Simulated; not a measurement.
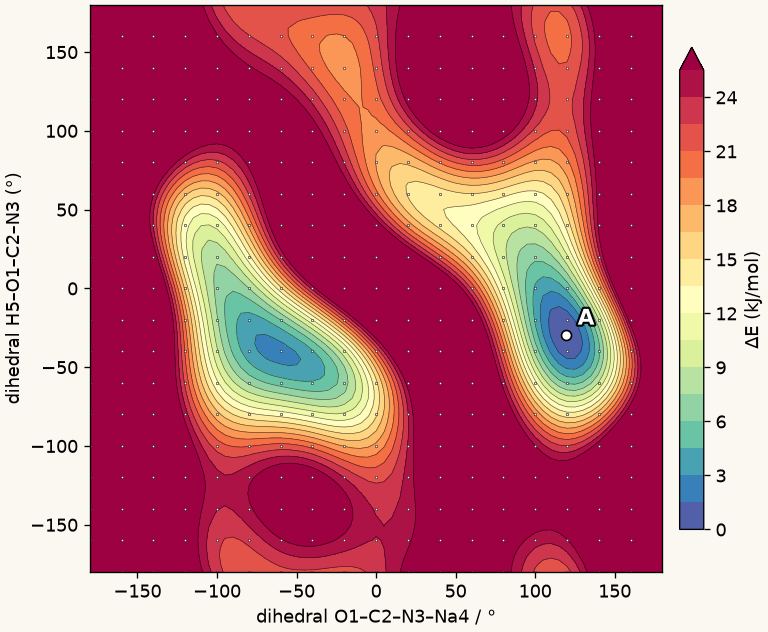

CH₄NNaO, SMILES OC[NH][Na]. Coordinates scanned: (1) dihedral O1–C2–N3–Na4; (2) dihedral H5–O1–C2–N3. Nothing is relaxed (all other coordinates rigid). Grid: 18 × 18 points. Energies are in kJ/mol, from the relaxed molecule at the same level. Theory: RKS PBE0-D4/def2-SVP.

Drawn: filled contours, dots at the grid points, one colour for all values above the top of the scale, the well A. Between grid points the surface is interpolated.

Question: Where is the minimum, and how stiff is the well along each coordinate? Take the well at A.

Answer: The interpolated minimum is at dihedral O1–C2–N3–Na4 ≈ 119°, dihedral H5–O1–C2–N3 ≈ −29°. The curvatures there are about 1.1 eV/rad² and 0.43 eV/rad², with a cross term of about 0.27 eV/rad². Round the minimum the valley is somewhat tilted: raising dihedral O1–C2–N3–Na4 shifts the best value of dihedral H5–O1–C2–N3 downwards (coupling k₁₂/√(k₁₁k₂₂) about 0.4). (1 eV is 96.5 kJ/mol.)

The run behind this (8 atoms in its input) took 7.3 min of wall time on one thread of AMD EPYC 9R45 (Zen 5). The command was `dft run input.yaml --threads 1 --pin off --max-ram 2560MiB --backend cpu --events-out ev --progress --plain --runs-dir out`. The host was shared, so the time is rough. The program was a development build.
